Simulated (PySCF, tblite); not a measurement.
# C4H8ClFGe: geometry, infrared bands and NMR shifts

Wanted: the infrared bands and NMR shifts of C4H8ClFGe (`C=[CH][GeH2][C@@H](Cl)CF`), by calculation.

The runs use tblite 0.8.0 and PySCF 2.14.0, with density-fitted response routines of our own; the level of theory stands in each step. All values are computed, except where a source is named. Atoms are numbered from 0 throughout.

## Step 1: The molecule as given

15 atoms, charge 0, multiplicity 1; geometry from: force field or distance geometry start.

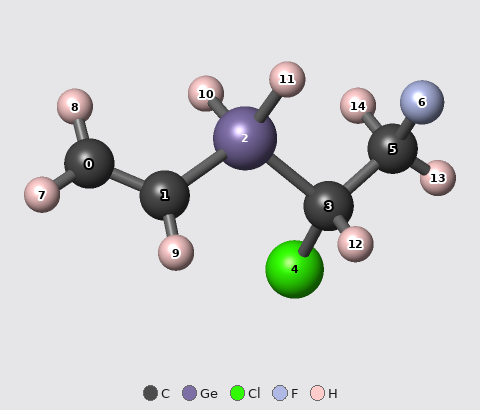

The starting geometry (carbon dark grey, germanium purple, chlorine green, fluorine light blue, hydrogen pink), atoms numbered; sticks join atoms by distance.

## Step 2: Optimising the geometry with GFN2-xTB

The job: settings as JSON, then the geometry in Å.

```
{"job": {"kind": "relax", "xc": "GFN2-xTB", "basis": "xTB"}, "charge": 0, "multiplicity": 1}
C      3.019800    -0.338300     0.241100
C      1.908900    -0.439700    -0.539500
Ge     0.305500     0.395000     0.051800
C     -1.314300    -0.452600    -0.591500
Cl    -1.595000    -2.065000     0.089700
C     -2.463600     0.470000    -0.181300
F     -2.275800     1.707400    -0.776700
H      3.949800    -0.805200    -0.067700
H      3.006600     0.209400     1.175200
H      1.965600    -1.006500    -1.455000
H      0.241900     0.351600     1.591500
H      0.288000     1.849200    -0.483500
H     -1.287400    -0.538600    -1.695500
H     -3.443100     0.035200    -0.321900
H     -2.311200     0.636400     0.930300
```

On the command line:

```sh
OMP_NUM_THREADS=1 python probes_run.py task.json out
```

One launch serves the whole session: the jobs run in the order shown.

Output:

```text
step      E/eV     max force
  0    -647.21532    2.522
  1    -647.34164    1.905
  2    -647.38984    0.504
  3    -647.41247    0.350
  4    -647.43310    0.322
  5    -647.44480    0.281
  6    -647.45702    0.219
  7    -647.46668    0.314
  8    -647.47897    0.321
  9    -647.48829    0.260
 10    -647.49391    0.162
 11    -647.49699    0.114
 12    -647.49982    0.156
 13    -647.50313    0.146
 14    -647.50624    0.145
 15    -647.50888    0.125
 16    -647.51146    0.158
 17    -647.51432    0.163
 18    -647.51698    0.174
 19    -647.51893    0.116
 20    -647.52042    0.104
 21    -647.52206    0.117
 22    -647.52410    0.125
 23    -647.52626    0.147
 24    -647.52815    0.143
 25    -647.52993    0.120
 26    -647.53198    0.138
 27    -647.53424    0.167
 28    -647.53630    0.121
 29    -647.53808    0.100
 30    -647.54003    0.120
 31    -647.54280    0.181
 32    -647.54661    0.227
 33    -647.55050    0.165
 34    -647.55326    0.119
 35    -647.55510    0.097
 36    -647.55662    0.123
 37    -647.55786    0.100
 38    -647.55873    0.069
 39    -647.55941    0.063
 40    -647.56017    0.084
 41    -647.56102    0.083
 42    -647.56184    0.046
 43    -647.56218    0.042
 44    -647.56262    0.050
 45    -647.56299    0.052
 46    -647.56327    0.036
 47    -647.56344    0.032
 48    -647.56357    0.027
 49    -647.56375    0.042
 50    -647.56401    0.052
 51    -647.56429    0.055
 52    -647.56452    0.044
 53    -647.56466    0.033
 54    -647.56477    0.038
 55    -647.56491    0.041
 56    -647.56511    0.053
 57    -647.56535    0.054
 58    -647.56556    0.042
 59    -647.56572    0.037
 60    -647.56588    0.033
 61    -647.56615    0.063
 62    -647.56662    0.087
 63    -647.56735    0.088
 64    -647.56820    0.105
 65    -647.56903    0.100
 66    -647.56992    0.109
 67    -647.57114    0.159
 68    -647.57277    0.172
 69    -647.57454    0.122
 70    -647.57610    0.105
 71    -647.57691    0.103
 72    -647.57800    0.155
 73    -647.57904    0.122
 74    -647.58115    0.086
 75    -647.58212    0.097
 76    -647.58324    0.080
 77    -647.58399    0.079
 78    -647.58432    0.142
 79    -647.58535    0.056
 80    -647.58605    0.092
 81    -647.58684    0.068
 82    -647.58727    0.047
 83    -647.58771    0.047
 84    -647.58808    0.062
 85    -647.58844    0.041
 86    -647.58869    0.032
 87    -647.58885    0.028
 88    -647.58896    0.026
 89    -647.58914    0.040
 90    -647.58932    0.038
 91    -647.58947    0.031
 92    -647.58955    0.022
 93    -647.58960    0.021
 94    -647.58965    0.017
 95    -647.58970    0.016
 96    -647.58974    0.014
 97    -647.58976    0.012
 98    -647.58977    0.012
 99    -647.58980    0.013
100    -647.58982    0.016
101    -647.58985    0.017
102    -647.58987    0.010
103    -647.58989    0.010
104    -647.58991    0.010
105    -647.58993    0.013
106    -647.58995    0.013
107    -647.58997    0.010
108    -647.58998    0.008
```

The steps of the relaxation: (not every step is listed)

```
step  energy from step 0 (eV)  largest force (eV/Å)
   0                   0.0000                2.5224
   1                  -0.1263                1.9051
   2                  -0.1745                0.5038
   3                  -0.1971                0.3502
   4                  -0.2178                0.3221
   5                  -0.2295                0.2806
   6                  -0.2417                0.2193
   7                  -0.2514                0.3141
   8                  -0.2636                0.3212
  17                  -0.2990                0.1625
  26                  -0.3167                0.1378
  35                  -0.3398                0.0970
  44                  -0.3473                0.0500
  53                  -0.3493                0.0331
  62                  -0.3513                0.0871
  71                  -0.3616                0.1026
  80                  -0.3707                0.0925
  89                  -0.3738                0.0396
  98                  -0.3745                0.0120
 103                  -0.3746                0.0105
 104                  -0.3746                0.0105
 105                  -0.3746                0.0131
 106                  -0.3746                0.0131
 107                  -0.3746                0.0103
 108                  -0.3747                0.0083
```

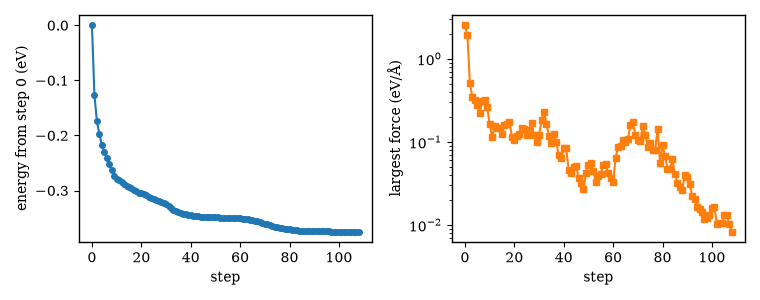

Energy and force, step by step.

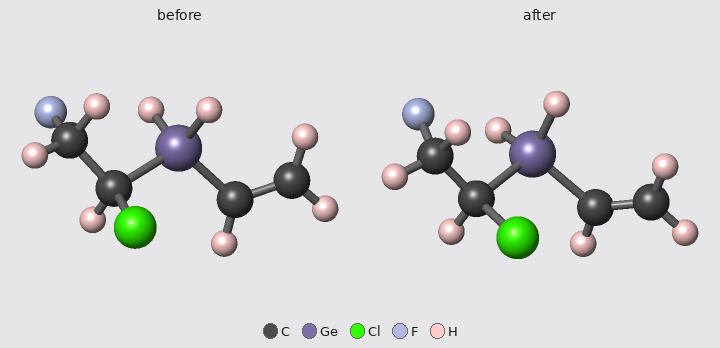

The geometry before (left) and after (right).

Close pairs (by a distance rule), those that changed most:

| bond | before (Å) | after (Å) | change (Å) |
| --- | --- | --- | --- |
| Ge2–C3 | 1.938 | 2.005 | +0.067 |
| Ge2–H11 | 1.550 | 1.501 | -0.048 |
| C1–Ge2 | 1.902 | 1.949 | +0.048 |
| Ge2–H10 | 1.542 | 1.500 | -0.041 |
| C5–H14 | 1.134 | 1.093 | -0.041 |
| C0–C1 | 1.362 | 1.323 | -0.039 |
| C3–C5 | 1.530 | 1.512 | -0.018 |
| C3–H12 | 1.108 | 1.090 | -0.017 |

The next job starts from the end point, and lists it.

## Step 3: Harmonic vibrations with GFN2-xTB

The job: settings as JSON, then the geometry in Å.

```
{"job": {"kind": "ir", "xc": "GFN2-xTB", "basis": "xTB"}, "charge": 0, "multiplicity": 1}
C      2.834505    -0.669183     0.350902
C      1.983103    -0.251366    -0.571493
Ge     0.375520     0.779528    -0.179788
C     -1.226438    -0.352931    -0.594982
Cl    -0.999128    -1.951734     0.144621
C     -2.470239     0.285156    -0.018177
F     -2.391706     1.641871    -0.257762
H      3.709084    -1.254737     0.110673
H      2.688860    -0.437593     1.394591
H      2.162019    -0.501829    -1.610085
H      0.300274     1.124339     1.278575
H      0.278248     2.026966    -1.009432
H     -1.342520    -0.519637    -1.666091
H     -3.398809    -0.073258    -0.472448
H     -2.507188     0.162397     1.067674
```

Output:

```text
mode    cm-1     km/mol
  1      32.6      0.18
  2      42.4      0.06
  3      82.2      7.58
  4     101.0      0.77
  5     149.7      5.62
  6     163.2      7.11
  7     255.7      1.65
  8     296.7      4.77
  9     398.1     12.78
 10     416.0     32.91
 11     487.7     24.39
 12     525.3     44.77
 13     572.9     35.82
 14     661.8      1.33
 15     675.6    254.72
 16     788.7     21.82
 17     805.3    142.19
 18     917.8     18.88
 19     952.1     11.65
 20     994.8      8.45
 21    1009.5     71.11
 22    1024.5     17.63
 23    1076.6     25.57
 24    1136.0      8.89
 25    1178.2      6.65
 26    1245.9      3.23
 27    1250.6      3.35
 28    1307.2      3.27
 29    1400.4      3.13
 30    1448.3      1.76
 31    1655.1      5.42
 32    1969.6    220.21
 33    2036.3    427.10
 34    2944.8     10.77
 35    2952.2     24.22
 36    2961.6     28.62
 37    3020.6     30.77
 38    3069.5     22.55
 39    3093.4     38.27
```

Which atoms move in the most intense modes:

```
cm⁻¹  km/mol                        atoms
 525    44.8  C3 35 %, Ge2 14 %, H10 10 %
 573    35.8            C1 50 %, Ge2 14 %
 676   254.7           H11 59 %, H10 29 %
 805   142.2           H10 48 %, H11 47 %
1010    71.1             C5 53 %, F6 37 %
1970   220.2           H11 55 %, H10 44 %
2036   427.1           H10 54 %, H11 44 %
3093    38.3             H8 57 %, H7 33 %
```

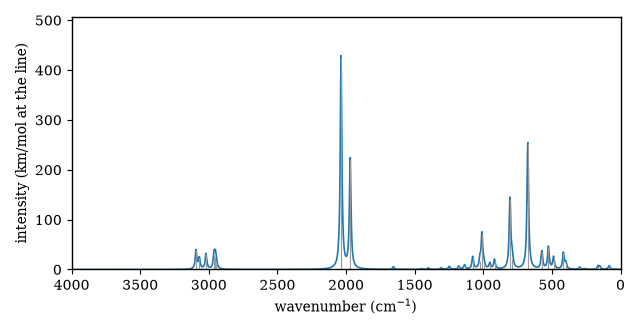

The infrared spectrum from these modes, unscaled. Lines are broadened to a width of 14 cm⁻¹ (Lorentzian).

## Step 4: Shielding tensors: PBE0/pcSseg-1

Same as in step 3 but for these lines:

```diff
@@ -1,2 +1,2 @@
-{"job": {"kind": "ir", "xc": "GFN2-xTB", "basis": "xTB"}, "charge": 0, "multiplicity": 1}
+{"job": {"kind": "nmr", "xc": "PBE0", "basis": "pcSseg-1"}, "charge": 0, "multiplicity": 1}
 C      2.834505    -0.669183     0.350902
```

With the program's defaults for keys left out, this is: GIAO PBE0/pcSseg-1 NMR shielding, non-relativistic, gas phase.

Output:

```text
coarse grid: 59528 points
cycle   1  E = -2793.1904865870  dE = -3.617e-02  |g| = 9.710e-01  |ddm| = 3.540e+00
cycle   2  E = -2793.1418827330  dE =  4.860e-02  |g| = 1.074e+00  |ddm| = 1.144e+00
cycle   3  E = -2793.2749896744  dE = -1.331e-01  |g| = 1.366e-01  |ddm| = 7.413e-01
cycle   4  E = -2793.2777074646  dE = -2.718e-03  |g| = 6.033e-02  |ddm| = 1.205e-01
cycle   5  E = -2793.2782645480  dE = -5.571e-04  |g| = 6.797e-03  |ddm| = 4.305e-02
cycle   6  E = -2793.2782736412  dE = -9.093e-06  |g| = 2.541e-03  |ddm| = 8.760e-03
final grid: 124200 points
cycle   7  E = -2793.2782560954  dE =  1.970e-06  |g| = 3.765e-03  |ddm| = 5.590e-03
cycle   8  E = -2793.2782500608  dE =  6.035e-06  |g| = 6.137e-03  |ddm| = 8.223e-03
cycle   9  E = -2793.2782595345  dE = -9.474e-06  |g| = 4.560e-04  |ddm| = 5.083e-03
cycle  10  E = -2793.2782595820  dE = -4.756e-08  |g| = 7.064e-05  |ddm| = 3.826e-04
cycle  11  E = -2793.2782595831  dE = -1.064e-09  |g| = 7.247e-06  |ddm| = 6.064e-05
cycle  12  E = -2793.2782595831  dE = -1.319e-11  |g| = 3.026e-06  |ddm| = 9.162e-06
converged SCF energy = -2793.2782595831

GIAO shielding tensors (ppm)
atom      isotropic    diamagn.    paramagn.     s11        s22        s33       span
  0 C       41.422     253.410    -211.988    -85.392     49.326    160.332    245.723
  1 C       48.148     259.650    -211.502    -65.961     36.358    174.047    240.008
  2 Ge    1451.980    2755.301   -1303.321   1371.737   1457.936   1526.266    154.529
  3 C      139.683     252.158    -112.475    112.263    138.592    168.194     55.931
  4 Cl     873.310    1148.137    -274.827    731.390    837.442   1051.098    319.708
  5 C       97.166     242.114    -144.948     60.476     80.081    150.940     90.464
  6 F      397.794     475.488     -77.694    347.648    377.317    468.418    120.770
  7 H       25.064      27.771      -2.707     21.481     24.390     29.322      7.841
  8 H       25.438      31.460      -6.022     20.894     24.360     31.061     10.168
  9 H       25.241      31.106      -5.865     22.995     24.147     28.581      5.586
 10 H       27.687      30.040      -2.353     21.645     23.421     37.995     16.351
 11 H       26.996      29.503      -2.507     19.723     22.774     38.490     18.767
 12 H       27.881      31.551      -3.669     23.658     26.562     33.425      9.766
 13 H       26.413      27.459      -1.046     21.928     26.750     30.562      8.633
 14 H       27.175      28.897      -1.722     22.927     28.686     29.912      6.985
```

Run time: 60 s. Hardware: 1 thread of Arm Neoverse N1, shared host; peak memory 0.99 GiB.

Shifts follow as δ = σ(reference) − σ, with reference shieldings (ppm) from runs at the same level and on the same kind of geometry: 1H TMS 31.72, 13C TMS 186.9, 19F CFCl3 170.9, 73Ge GeMe4 1331, 35Cl HCl 950. The references are single molecules in the gas phase, so shifts against H2O, NH3, PH3, H3PO4 or CFCl3 are not on the usual liquid scales and can be off by tens of ppm.

```csv
atoms,environment,σ (ppm),δ (ppm)
C0,terminal =CH2 carbon,41.4,145.5
C1,alkene CH,48.1,138.8
C5,sp3 CH2 bonded to F,97.2,89.8
C3,sp3 CH bonded to Cl and Ge,139.7,47.2
H7,hydrogen on a terminal =CH2 carbon,25.06,6.65
H9,hydrogen on an alkene CH,25.24,6.48
H8,hydrogen on a terminal =CH2 carbon,25.44,6.28
H13,hydrogen on an sp3 CH2 bonded to F,26.41,5.30
H11,hydrogen on a germanium bonded to 2 C,27.00,4.72
H14,hydrogen on an sp3 CH2 bonded to F,27.17,4.54
H10,hydrogen on a germanium bonded to 2 C,27.69,4.03
H12,hydrogen on an sp3 CH bonded to Cl and Ge,27.88,3.84
Ge2,"germanium bonded to 2 C, 2 H",1452,-121
Cl4,chlorine bonded to C,873,76
F6,fluorine on an sp3 carbon,397.8,-226.8
```

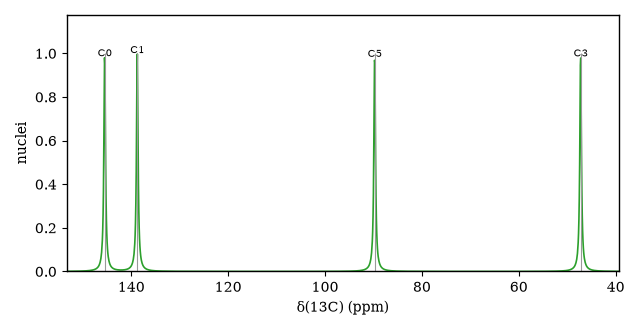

13C lines at the computed shifts, without couplings. Lines are broadened to a width of 0.39 ppm (Lorentzian).

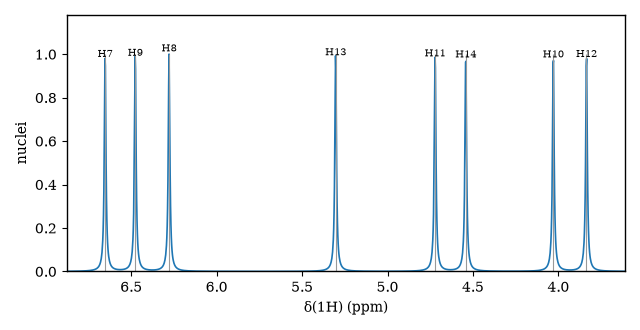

1H lines at the computed shifts, without couplings. Lines are broadened to a width of 0.01 ppm (Lorentzian).

Charges from the same density, by scheme (e):

```csv
atoms,Mulliken,IAO,Hirshfeld,ESP fit
C0,-0.12,-0.27,-0.08,-0.27
C1,-0.49,-0.38,-0.13,-0.34
Ge2,0.57,0.64,0.32,0.42
C3,-0.56,-0.35,-0.08,-0.25
Cl4,-0.11,-0.09,-0.06,-0.14
C5,0.25,0.04,0.01,0.01
F6,-0.34,-0.32,-0.10,-0.21
```

ESP fit charges:

C0 -0.27; C1 -0.34; Ge2 0.42; C3 -0.25; Cl4 -0.14; C5 0.01; F6 -0.21; H7 0.16; H8 0.15; H9 0.18; H10 -0.05; H11 -0.08; H12 0.19; H13 0.11; H14 0.11

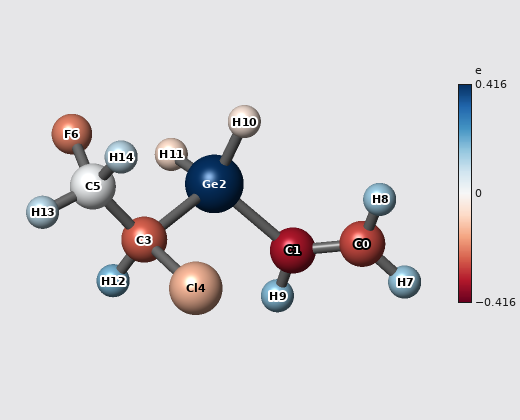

ESP fit charges, as colours on the atoms.

Mayer bond orders: C0–C1 1.96, C1–Ge2 0.91, Ge2–C3 0.78, C3–Cl4 0.97, C3–C5 0.96, C5–F6 0.87.

## Step 5: What came out

| quantity | value |
| --- | --- |
| strongest single infrared mode (GFN2-xTB) | 2036 cm⁻¹, 427 km/mol |
| zero-point energy (GFN2-xTB) | 64.5 kcal/mol |
| 13C shifts against TMS (PBE0/pcSseg-1) | 145.5, 138.8, 89.8, 47.2 ppm |
| 1H shifts against TMS (PBE0/pcSseg-1) | 6.65, 6.48, 6.28, 5.30, 4.72, 4.54, 4.03, 3.84 ppm |
| 73Ge shifts against GeMe4 (PBE0/pcSseg-1) | -121 ppm |
| 35Cl shifts against HCl (PBE0/pcSseg-1) | 76 ppm |
| 19F shifts against CFCl3 (PBE0/pcSseg-1) | -226.8 ppm |

**Reading.** Over 108 steps the energy fell by 0.375 eV; of the close pairs, Ge2–C3 changed most, 1.938 to 2.005 Å. All 39 modes are real, so the xTB geometry is a minimum. The strongest single mode, at 2036 cm⁻¹, moves mainly H10 and H11. GFN2-xTB is a fitted tight-binding method: band positions and strengths are rough. Its intensities can rank the bands wrongly. C0 (terminal =CH2 carbon) lies farthest downfield among carbon, at 145.5 ppm; as expected for a trigonal carbon in a double bond. At PBE0/pcSseg-1: The widest tensor belongs to Cl4: span 320 ppm, with a paramagnetic part of -275 ppm. Spin-orbit coupling is left out, which matters for shieldings and couplings at and beside the heavy atoms.
